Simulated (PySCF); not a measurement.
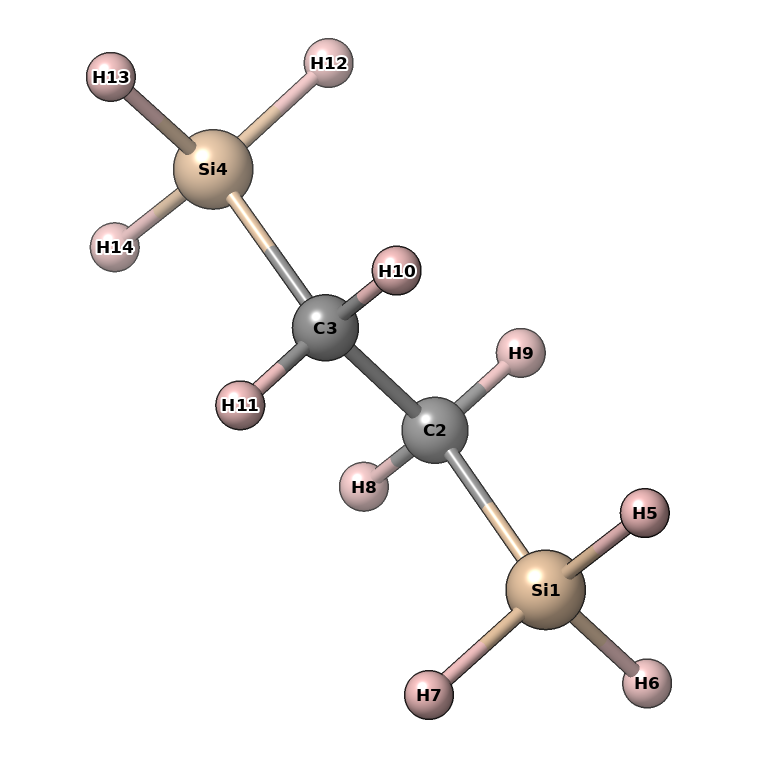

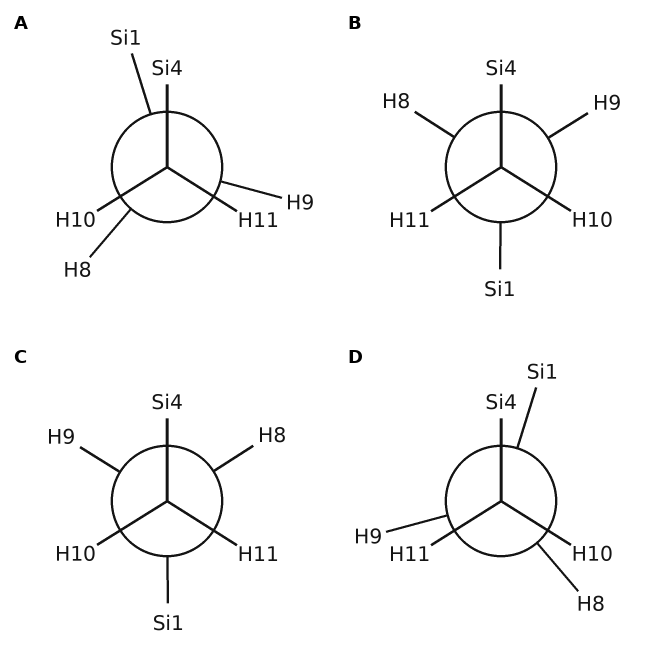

Distant atoms are faded towards the background colour. Bonds that would overlap in a projection are set slightly apart. Computed geometry: GFN2-xTB optimisation. No frequency run is at hand to confirm it as a minimum.

> Which Newman projection shows the view along C3–C2, with C3 in front?

B. The torsion angle Si4–C3–C2–Si1 is −179°, antiperiplanar (anti).

Time and hardware: the PBE0/pcSseg-1 NMR shielding run behind this (14 atoms in its input) took 14 s of wall time on one thread (processor not recorded).
